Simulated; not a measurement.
# Silicene monolayer: how its atoms lie

Silicene monolayer; a = 3.824 Å in the plane. The atoms were relaxed with LDA.

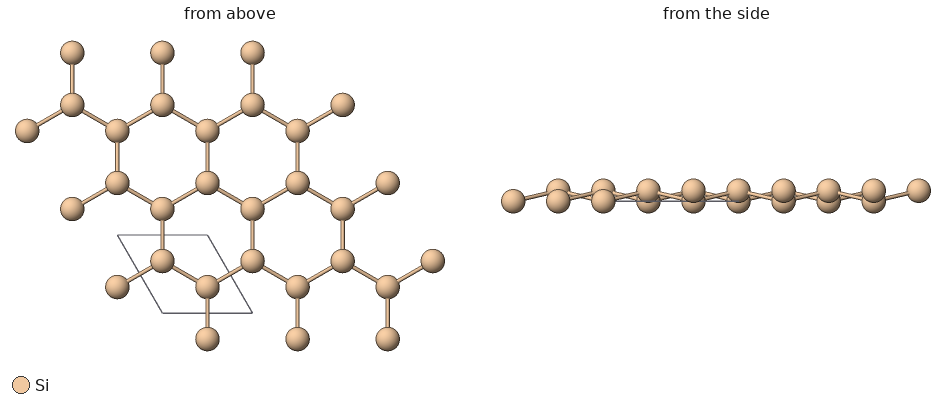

The atoms lie in two planes 0.45 Å apart, so the sheet is buckled. Each Si has three Si neighbours, 2.25 Å away, in a flat triangle.

Measured cost: 7.9 s on 4 threads of Arm Neoverse V2, shared host (relaxation of atoms, LDA, Si, 2 atoms, charge -0.075972, k-mesh 18×18×1, cutoff 420 eV).
